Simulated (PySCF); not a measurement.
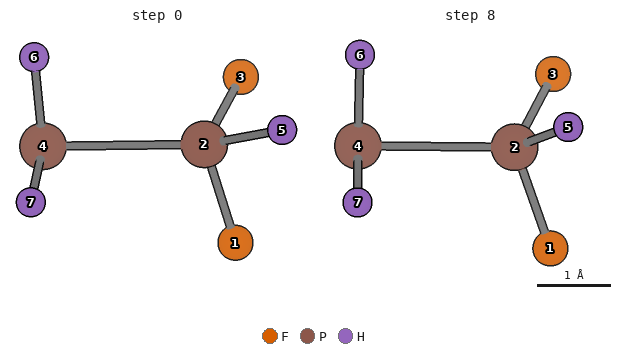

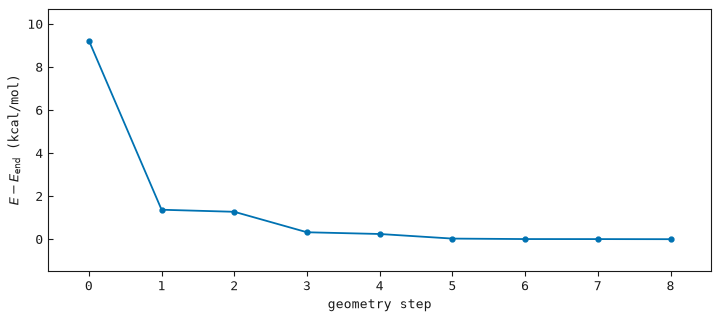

First and last geometry of a relaxation of P$_{2}$H$_{3}$F$_{2}$ (charge +1), with the history of the run. A ball-and-stick model, seen from a free direction.

The start comes from GFN2-xTB. Its atoms were then displaced at random by about 0.01 Å.

Theory: PBE0-D3(BJ)/def2-SVP geometry optimisation, gas phase in PySCF 2.14.0, density-fitted response routines. 

> Read the history and describe the run.

It converged. The largest move after the best rigid fit is that of H5, 0.40 Å. Largest moves by element: H 0.40 Å, P 0.17 Å, F 0.09 Å. Among the contacts that change: P2–P4 2.237 → 2.163 Å, P4–H6 1.397 → 1.432 Å, P2–F3 1.578 → 1.548 Å, P2–H5 1.395 → 1.411 Å. Bond angles that change, for instance: P4–P2–H5 145.9° → 123.0°, F1–P2–F3 98.8° → 106.5°, F3–P2–H5 97.5° → 104.5°. Over 8 geometry steps the energy falls by 9.23 kcal/mol.

Time and hardware: the PBE0-D3(BJ)/def2-SVP geometry optimisation behind this (7 atoms in its input) took 17 s of wall time on one thread of Arm Neoverse V1, with a peak memory of 0.33 GiB. The host was shared with other jobs, which can slow a run.
